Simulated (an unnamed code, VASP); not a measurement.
# Cross-check of Si (Si(110)) between VASP and the unnamed code

Aim: how closely do two programs agree when they are given the same cell, functional and k mesh? Valence electrons are named where the data sets of a main pair hold unlike numbers.

Program: the unnamed code. Level of theory: plane waves, with VASP 6.6.1 beside it; band structure at PBE. Results are calculated unless marked as measured.

### Step 1. The starting structure

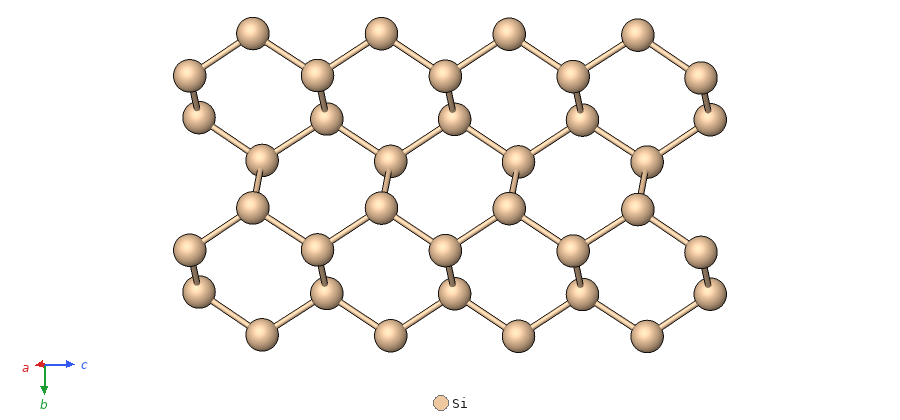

Start, viewed from the side, with the c axis across the page; silicon light orange. 1×2×1 cells are drawn.

The cell holds 18 atoms: 18 Si. Cell: a = 3.751 Å, b = 5.305 Å, c = 31.740 Å, α = 90.0°, β = 90.0°, γ = 90.0°. It derives from Si. As first built, before any earlier steps moved the atoms (in the runner's words): 9 layers, strained by -3 % in the plane. Vacuum lies along c.

### Step 2. VASP: band structure, PBE

A single point gives forces, pressure and levels at one fixed geometry, so differences don't come from the geometry; what else differs is listed under the comparison.

Lines of VASP's logs that name or quote its potential files are left out.

Contents of INCAR:

```
SYSTEM = Si
PREC = Normal
ENCUT = 320
EDIFF = 1E-06
NELM = 120
ISMEAR = 0
SIGMA = 0.03
LREAL = Auto
ALGO = Fast
GGA = PE
NBANDS = 54
LORBIT = 11
LWAVE = .FALSE.
LCHARG = .TRUE.
KPAR = 2
IDIPOL = 3
LDIPOL = .TRUE.
DIPOL = 0.5 0.5 0.5
LVHAR = .TRUE.
LVACPOTAV = .TRUE.
NEDOS = 1500
```

Contents of POSCAR:

```
Si
1.0
    3.7509384257      0.0000000000      0.0000000000
    0.0000000000      5.3046279932      0.0000000000
    0.0000000000      0.0000000000     31.7396612348
Si
18
Direct
    0.7500000000      0.3754106607      0.7476814097
    0.2500000000      0.6245893393      0.7476814097
    0.2500000000      0.8687546678      0.6865208831
    0.7500000000      0.1312453322      0.6865208831
    0.7500000000      0.3704626541      0.6238688483
    0.2500000000      0.6295373459      0.6238688483
    0.2500000000      0.8708939527      0.5619077806
    0.7500000000      0.1291060473      0.5619077806
    0.7500000000      0.3714493045      0.5000000000
    0.2500000000      0.6285506955      0.5000000000
    0.2500000000      0.8708939527      0.4380922194
    0.7500000000      0.1291060473      0.4380922194
    0.7500000000      0.3704626541      0.3761311517
    0.2500000000      0.6295373459      0.3761311517
    0.2500000000      0.8687546678      0.3134791169
    0.7500000000      0.1312453322      0.3134791169
    0.7500000000      0.3754106607      0.2523185903
    0.2500000000      0.6245893393      0.2523185903
```

Contents of KPOINTS:

```
Automatic mesh
0
Gamma
6 5 1
0 0 0
```

Contents of KPOINTS_OPT:

```
Line mode
14
Line-mode
Reciprocal
  0.00000000   0.00000000   0.00000000 GAMMA
  0.50000000   0.00000000   0.00000000 X

  0.50000000   0.00000000   0.00000000 X
  0.50000000   0.50000000   0.00000000 S

  0.50000000   0.50000000   0.00000000 S
  0.00000000   0.50000000   0.00000000 Y

  0.00000000   0.50000000   0.00000000 Y
  0.00000000   0.00000000   0.00000000 GAMMA

  0.00000000   0.00000000   0.00000000 GAMMA
  0.50000000   0.50000000   0.00000000 S
```

The projector-augmented-wave data sets are Si (PBE family, release 64).

Run with:

```
> mpirun -np 4 vasp_std
```

Numbers of over 12 decimals in the logs are rounded to 6 here.

Output:

```text
[banner, memory and clock lines left out]
running    4 mpi-ranks, on    1 nodes
 distrk:  each k-point on    2 cores,    2 groups
 distr:  one band on    1 cores,    2 groups

 POSCAR found type information on POSCAR Si
 POSCAR found :  1 types and      18 ions
 LDA part: xc-table for (Slater+PW92), standard interpolation
 POSCAR, INCAR and KPOINTS ok, starting setup
 FFT: planning ... GRIDC
 FFT: planning ... GRID_SOFT
 FFT: planning ... GRID
 WAVECAR not read
 entering main loop
       N       E                     dE             d eps       ncg     rms          rms(c)
DAV:   1     0.215866987075E+03    0.21587E+03   -0.19448E+04  1296   0.704E+02
DAV:   2    -0.726810108208E+02   -0.28855E+03   -0.27542E+03  1692   0.155E+02
DAV:   3    -0.937303102155E+02   -0.21049E+02   -0.20585E+02  1604   0.402E+01
DAV:   4    -0.945810627546E+02   -0.85075E+00   -0.84605E+00  2016   0.902E+00
DAV:   5    -0.946026236799E+02   -0.21561E-01   -0.21547E-01  1786   0.137E+00    0.148E+01
RMM:   6    -0.930545363409E+02    0.15481E+01   -0.14028E+00  1463   0.246E+00    0.879E+00
RMM:   7    -0.927693186440E+02    0.28522E+00   -0.20929E+00  1603   0.333E+00    0.170E+00
RMM:   8    -0.925129098722E+02    0.25641E+00   -0.43653E-01  1575   0.169E+00    0.780E-01
RMM:   9    -0.924916515626E+02    0.21258E-01   -0.71253E-02  1526   0.846E-01    0.209E-01
RMM:  10    -0.924941427795E+02   -0.24912E-02   -0.23598E-02  1924   0.439E-01    0.239E-01
RMM:  11    -0.924946032098E+02   -0.46043E-03   -0.22789E-03  1832   0.155E-01    0.215E-01
RMM:  12    -0.924949962270E+02   -0.39302E-03   -0.95692E-04  1545   0.901E-02    0.422E-02
RMM:  13    -0.924949917216E+02    0.45054E-05   -0.39129E-04  1569   0.528E-02    0.336E-02
RMM:  14    -0.924953658346E+02   -0.37411E-03   -0.48978E-04  1642   0.411E-02    0.289E-02
RMM:  15    -0.924954272687E+02   -0.61434E-04   -0.60187E-05  1578   0.217E-02    0.185E-02
RMM:  16    -0.924955034713E+02   -0.76203E-04   -0.43639E-05  1578   0.144E-02    0.110E-02
RMM:  17    -0.924955265887E+02   -0.23117E-04   -0.17716E-05  1578   0.101E-02    0.374E-03
RMM:  18    -0.924955793015E+02   -0.52713E-04   -0.86684E-06  1462   0.705E-03    0.246E-03
RMM:  19    -0.924956080277E+02   -0.28726E-04   -0.25745E-06  1160   0.418E-03    0.312E-03
RMM:  20    -0.924956341710E+02   -0.26143E-04   -0.10098E-06  1085   0.274E-03    0.873E-04
RMM:  21    -0.924956477065E+02   -0.13535E-04   -0.11767E-06  1066   0.222E-03    0.168E-03
RMM:  22    -0.924956543300E+02   -0.66235E-05   -0.57393E-07   899   0.155E-03    0.482E-04
RMM:  23    -0.924956558185E+02   -0.14885E-05   -0.11245E-07   572   0.939E-04    0.156E-04
RMM:  24    -0.924956563223E+02   -0.50382E-06   -0.41131E-08   440   0.779E-04
|                                                                             |
|           W    W    AA    RRRRR   N    N  II  N    N   GGGG   !!!           |
|           W    W   A  A   R    R  NN   N  II  NN   N  G    G  !!!           |
|           W    W  A    A  R    R  N N  N  II  N N  N  G       !!!           |
|           W WW W  AAAAAA  RRRRR   N  N N  II  N  N N  G  GGG   !            |
|           WW  WW  A    A  R   R   N   NN  II  N   NN  G    G                |
|           W    W  A    A  R    R  N    N  II  N    N   GGGG   !!!           |
|                                                                             |
|     Did not find any points to average over, which means that no vacuum     |
|     field-free region was found. Please increase the size of  your cell     |
|     in the dimension of the dipole correction to obtain accurate            |
|     workfunction values.                                                    |
|                                                                             |

   1 F= -.92495656E+02 E0= -.92490951E+02  d E =-.941161E-02
 Start KPOINTS_OPT (optional k-point list driver)
k-point batch [1-12\70]
       N       E                     dE             ncg
DAV:   1     0.350436170296E+03   -0.69175E+04     1296
DAV:   2    -0.298389996080E+04   -0.33343E+04     1644
DAV:   3    -0.323865392508E+04   -0.25475E+03     1584
DAV:   4    -0.324798658945E+04   -0.93327E+01     1848
DAV:   5    -0.324827070540E+04   -0.28412E+00     1776
DAV:   6    -0.324828623966E+04   -0.15534E-01     1984
DAV:   7    -0.324828675077E+04   -0.51111E-03     1762
DAV:   8    -0.324828678478E+04   -0.34005E-04     1760
DAV:   9    -0.324828678680E+04   -0.20240E-05     1268
DAV:  10    -0.324828678698E+04   -0.18032E-06     1056
[...]
k-point batch [61-70\70]
       N       E                     dE             ncg
DAV:   1     0.370424922198E+03   -0.12528E+05     1088
DAV:   2    -0.237161525633E+04   -0.27420E+04     1412
DAV:   3    -0.256139976363E+04   -0.18978E+03     1306
DAV:   4    -0.256834856502E+04   -0.69488E+01     1576
DAV:   5    -0.256856934167E+04   -0.22078E+00     1472
DAV:   6    -0.256858082821E+04   -0.11487E-01     1648
DAV:   7    -0.256858122957E+04   -0.40136E-03     1480
DAV:   8    -0.256858125437E+04   -0.24806E-04     1376
DAV:   9    -0.256858125578E+04   -0.14107E-05     1112
DAV:  10    -0.256858125590E+04   -0.11387E-06      960
```

OUTCAR, selected parts (step 2):

```text
ion  position               nearest neighbor table
   1  0.750  0.375  0.748-   2 2.29   2 2.29   4 2.33
   2  0.250  0.625  0.748-   1 2.29   1 2.29   3 2.33
   3  0.250  0.869  0.687-   2 2.33   4 2.34   4 2.34   6 2.36
   4  0.750  0.131  0.687-   1 2.33   3 2.34   3 2.34   5 2.36
   5  0.750  0.370  0.624-   6 2.33   6 2.33   8 2.35   4 2.36
   6  0.250  0.630  0.624-   5 2.33   5 2.33   7 2.35   3 2.36
   7  0.250  0.871  0.562-   8 2.32   8 2.32   6 2.35  10 2.35
   8  0.750  0.129  0.562-   7 2.32   7 2.32   5 2.35   9 2.35
   9  0.750  0.371  0.500-  10 2.32  10 2.32  12 2.35   8 2.35
  10  0.250  0.629  0.500-   9 2.32   9 2.32  11 2.35   7 2.35
  11  0.250  0.871  0.438-  12 2.32  12 2.32  14 2.35  10 2.35
  12  0.750  0.129  0.438-  11 2.32  11 2.32  13 2.35   9 2.35
  13  0.750  0.370  0.376-  14 2.33  14 2.33  12 2.35  16 2.36
  14  0.250  0.630  0.376-  13 2.33  13 2.33  11 2.35  15 2.36
  15  0.250  0.869  0.313-  18 2.33  16 2.34  16 2.34  14 2.36
  16  0.750  0.131  0.313-  17 2.33  15 2.34  15 2.34  13 2.36
  17  0.750  0.375  0.252-  18 2.29  18 2.29  16 2.33
  18  0.250  0.625  0.252-  17 2.29  17 2.29  15 2.33

  LATTYP: Found a simple orthorhombic cell.
 ALAT       =     3.7509384257
 B/A-ratio  =     1.4142135624
 C/A-ratio  =     8.4617921258

 Subroutine GETGRP returns: Found  8 space group operations
 (whereof  4 operations were pure point group operations)

The static configuration has the point symmetry C_2h.
 The point group associated with its full space group is D_2h.

 Found     12 irreducible k-points:

   k-points           NKPTS =     12   k-points in BZ     NKDIM =     12   number of bands    NBANDS=     54

   dimension x,y,z NGX =    16 NGY =   24 NGZ =  140
   dimension x,y,z NGXF=    32 NGYF=   48 NGZF=  280

   ENCUT  =  320.0 eV  23.52 Ry    4.85 a.u.   5.47  7.74 46.29*2*pi/ulx,y,z

   NELECT =      72.0000    total number of electrons

 k-points in reciprocal lattice and weights: Automatic mesh
   0.00000000  0.00000000  0.00000000       0.033
   0.16666667  0.00000000  0.00000000       0.067
   0.33333333  0.00000000  0.00000000       0.067
   0.50000000  0.00000000  0.00000000       0.033
   0.00000000  0.20000000  0.00000000       0.067
   0.16666667  0.20000000  0.00000000       0.133
   0.33333333  0.20000000  0.00000000       0.133
   0.50000000  0.20000000  0.00000000       0.067
   0.00000000  0.40000000  0.00000000       0.067
   0.16666667  0.40000000  0.00000000       0.133
   0.33333333  0.40000000  0.00000000       0.133
   0.50000000  0.40000000  0.00000000       0.067

 dipolmoment           0.000000      0.000000      0.000000 electrons x Angstroem

 average (electrostatic) potential at core
       1 -87.8177       2 -87.8177       3 -87.9662       4 -87.9662       5 -87.9763
       6 -87.9763       7 -87.9829       8 -87.9829       9 -87.9983      10 -87.9983
      11 -87.9829      12 -87.9829      13 -87.9763      14 -87.9763      15 -87.9662
      16 -87.9662      17 -87.8177      18 -87.8177

 E-fermi :   1.1718

 k-point     1 :       0.0000    0.0000    0.0000
  band No.  band energies     occupation
    ...
     29      -0.0048      2.00000
     30       0.1096      2.00000
     31       0.4834      2.00000
     32       0.8953      2.00000
     33       1.0834      1.99997
     34       1.1998      0.18819
     35       1.2915      0.00000
     36       1.3208      0.00000
     37       1.7608      0.00000
     38       2.1164      0.00000
    ...

 k-point     2 :       0.1667    0.0000    0.0000
  band No.  band energies     occupation
    ...
     32      -0.2383      2.00000
     33       0.0013      2.00000
     34       0.1072      2.00000
     35       0.8505      2.00000
     36       0.8926      2.00000
     37       1.8055      0.00000
     38       2.0953      0.00000
     39       2.3092      0.00000
     40       3.0678      0.00000
     41       3.0754      0.00000
    ...

 k-point     3 :       0.3333    0.0000    0.0000
  band No.  band energies     occupation
    ...
     32      -1.0788      2.00000
     33      -0.8828      2.00000
     34      -0.2939      2.00000
     35       0.5098      2.00000
     36       0.5771      2.00000
     37       1.5826      0.00000
     38       1.7299      0.00000
     39       2.1379      0.00000
     40       2.2580      0.00000
     41       2.8463      0.00000
    ...

  Total       13.4360324      5.3779225      0.9850386      0.0000000      0.0000000      0.0000000
  in kB       34.0866618     13.6435682      2.4990024      0.0000000      0.0000000      0.0000000
  external PRESSURE =      16.7430775 kB  Pullay stress =       0.0000000 kB

  energy-cutoff  :      320.00
  volume of cell :      631.53
      direct lattice vectors                 reciprocal lattice vectors
     3.750938426  0.000000000  0.000000000     0.266599951  0.000000000  0.000000000
     0.000000000  5.304627993  0.000000000     0.000000000  0.188514633  0.000000000
     0.000000000  0.000000000 31.739661235     0.000000000  0.000000000  0.031506322

 POSITION                                       TOTAL-FORCE (eV/Angst)
 -----------------------------------------------------------------------------------
      2.81320      1.99141     23.73115         0.000000      0.011180      0.025729
      0.93773      3.31321     23.73115        -0.000000     -0.011180      0.025729
      0.93773      4.60842     21.78994         0.000000      0.014112      0.022338
      2.81320      0.69621     21.78994         0.000000     -0.014112      0.022338
      2.81320      1.96517     19.80139         0.000000     -0.006200      0.011607
      0.93773      3.33946     19.80139         0.000000      0.006200      0.011607
      0.93773      4.61977     17.83476         0.000000     -0.008794     -0.008074
      2.81320      0.68486     17.83476         0.000000      0.008794     -0.008074
      2.81320      1.97040     15.86983         0.000000     -0.004134     -0.000000
      0.93773      3.33423     15.86983         0.000000      0.004134     -0.000000
      0.93773      4.61977     13.90490         0.000000     -0.008794      0.008074
      2.81320      0.68486     13.90490         0.000000      0.008794      0.008074
      2.81320      1.96517     11.93828         0.000000     -0.006200     -0.011607
      0.93773      3.33946     11.93828         0.000000      0.006200     -0.011607
      0.93773      4.60842      9.94972        -0.000000      0.014112     -0.022338
      2.81320      0.69621      9.94972         0.000000     -0.014112     -0.022338
      2.81320      1.99141      8.00851         0.000000      0.011180     -0.025729
      0.93773      3.31321      8.00851         0.000000     -0.011180     -0.025729
 -----------------------------------------------------------------------------------
    total drift:                               -0.000000      0.000000     -0.000000

  FREE ENERGIE OF THE ION-ELECTRON SYSTEM (eV)
  ---------------------------------------------------
  free  energy   TOTEN  =       -92.4956563223 eV

  energy  without entropy=      -92.4862447120  energy(sigma->0) =      -92.49095052

 vacuum level on the upper side and lower side of the slab         6.130         6.130

 total charge
# of ion       s       p       d       tot
------------------------------------------
    1        0.795   0.869   0.000   1.664
    2        0.795   0.869   0.000   1.664
    3        0.765   0.922   0.000   1.687
    4        0.765   0.922   0.000   1.687
    5        0.758   0.946   0.000   1.704
    6        0.758   0.946   0.000   1.704
    7        0.755   0.955   0.000   1.710
    8        0.755   0.955   0.000   1.710
    9        0.753   0.957   0.000   1.710
   10        0.753   0.957   0.000   1.710
   11        0.755   0.955   0.000   1.710
   12        0.755   0.955   0.000   1.710
   13        0.758   0.946   0.000   1.704
   14        0.758   0.946   0.000   1.704
   15        0.765   0.922   0.000   1.687
   16        0.765   0.922   0.000   1.687
   17        0.795   0.869   0.000   1.664
   18        0.795   0.869   0.000   1.664
--------------------------------------------------
tot         13.799  16.683   0.000  30.482

[... 3 further parts left out ...]
```

[end of part 1 of 2]

[Lines on the potential files, build, host, timing and source positions are cut from VASP's logs without a mark.]

[Logs are printed without paths, hosts, clocks, repeated set-up lines and the standing remarks that a program may print on its own settings, such as how far it seeks lower states.]

[Hosts, paths, dates, database ids (printed as entryN), source tags and the programs' standing remarks are cut or masked in the printed files.]
